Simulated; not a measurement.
**ZrHCSe2 (slab): density, localisation and related maps**

Input file:

```
crystal:
  lattice:
    - [3.7546337894, 0.0, 0.0]
    - [-1.8773168947, 3.2516082435, 0.0]
    - [0.0, 0.0, 19.7876059009]
  atoms:
    - { symbol: Zr, position: [0.0, 0.0, 0.2826922559] }
    - { symbol: Se, position: [0.3333333333, 0.6666666667, 0.363237773] }
    - { symbol: Se, position: [0.6666666667, 0.3333333333, 0.2021467387] }
    - { symbol: C, position: [1.0, 1.0, 0.4207575921], spin: 1.0 }
    - { symbol: H, position: [1.0, 1.0, 0.4763479452] }
basis:
  ecutwfc: 420
kpoints:
  mp_grid: { grid: [9, 9, 1] }
hamiltonian:
  xc: pbe
  pseudopotentials: { kind: paw, paw: { folder: soft_1 } }
  dispersion: d3bj
scf:
  occupations: { method: gaussian, width: 0.05 }
output:
  forces: true
  eigenvalues: true
  populations: true
  write_density: true
  write_potential: true
  elf: true
  volumetric_format: npy
magnetization:
  spin_polarized: true
relax:
  adjacent_minimum: "off"
  f_tol: 0.025
  max_steps: 30
  constraints: [{ sites: [0, 2] }, { sites: [3, 4], fix: xy }]
efield:
  axis: 3
  dipole_correction: true
  ramp_width: 0.04
```

Command:

```sh
dft run input.yaml --threads 1 --pin off --max-ram 3072MiB --backend cpu --events-out ev --progress --plain --runs-dir out
```

The fields are those of the run's last geometry, not of the input's.

A point of a scan over the structure, not its minimum; PAW files of the earlier set (soft_1); the program warned that a starting moment wasn't kept; spin-polarised, but the moments vanished.

Level of theory: DFT PBE+D3(BJ), scalar-relativistic, plane waves, PAW.

The density is the valence pseudo-density of a PAW calculation; it isn't the true density close to the nuclei.

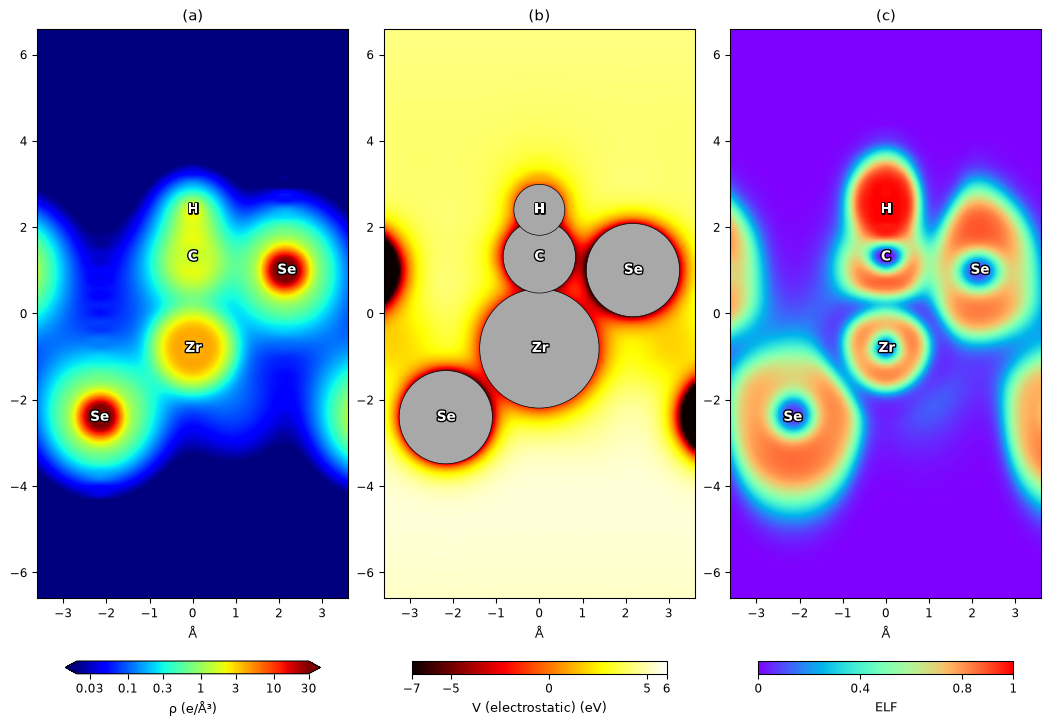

Figure 1. (a) valence charge density (pseudo); (b) electrostatic potential energy of an electron; (c) electron localisation function on the (110) plane of the calculation cell, a cut from vacuum to vacuum. Grey discs cover the atomic cores in the potential map.

Read the bonding off the picture.

Atoms in the plane: Zr, Se, C and H.
C–H (1.09 Å): ρ at the midpoint is about 2 e/Å³; the ELF climbs to about 1 towards the hydrogen, as it does in any bond to H; an ordinary covalent bond to hydrogen.
Zr–C (2.12 Å): ρ at the midpoint is about 0.76 e/Å³; the ELF peaks at about 0.85 in the valence shell of C, 0.6 Å from its nucleus, and is about 0.35 at the midpoint.
C–Se (2.19 Å): ρ at the midpoint is about 0.61 e/Å³; the ELF peaks at about 0.75 in the valence shell of C, 0.7 Å from its nucleus, and is about 0.55 at the midpoint.
Zr–Se (2.69 Å): ρ is about 0.39 e/Å³ halfway; the ELF is about 0.45 at the midpoint.
Zr–Se (2.83 Å): ρ at the midpoint is about 0.26 e/Å³; the ELF is about 0.20 at the midpoint; no localised pair shows between them.
The density dies away to nearly zero in the vacuum.
The features right at Zr lie inside the PAW spheres, where the map follows smoothed inner orbitals and isn't to be read closely.

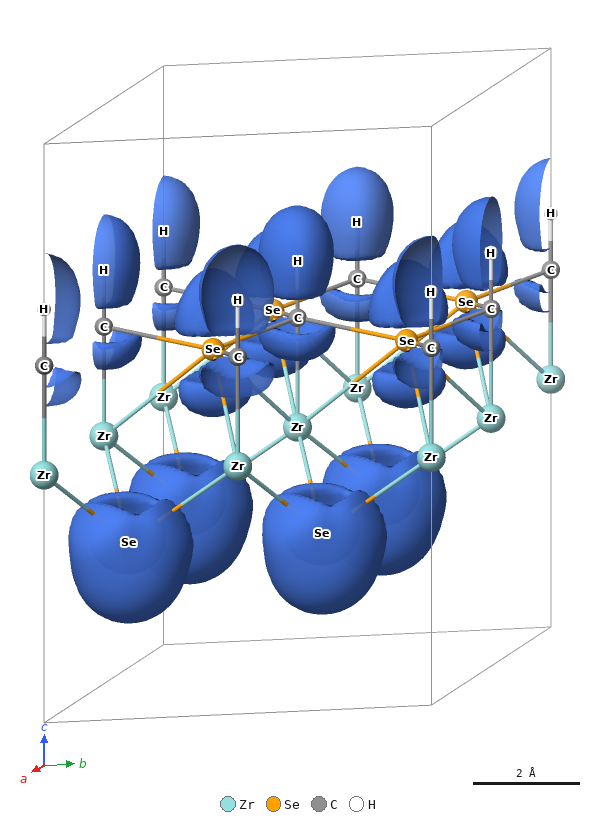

Figure 2. Isosurface of the ELF at 0.75 (blue), seen slightly off an axis. Core shells and regions of very low density are left out. Sticks mark near contacts.

What do the ELF domains correspond to?

At this value the surface marks out one region around a hydrogen nucleus, one lobe of the valence shell of C pointing towards Zr, two lobes on Se, pointing away from the bonds (lone pairs) and one region wrapped around Se (its valence shell), counted in one cell of 5 atoms. Counts are for one cell; the picture repeats the cell along the surface.

Does the calculation make it a metal, or give it a gap?

It is gapless in this calculation (a metal or semimetal).

The PBE+D3(BJ) relaxation behind this (5 atoms in its input) needed 4.3 min of wall time on one thread of Arm Neoverse V1, with a peak memory of 0.53 GiB. The host was shared with other jobs. The program was a development build.
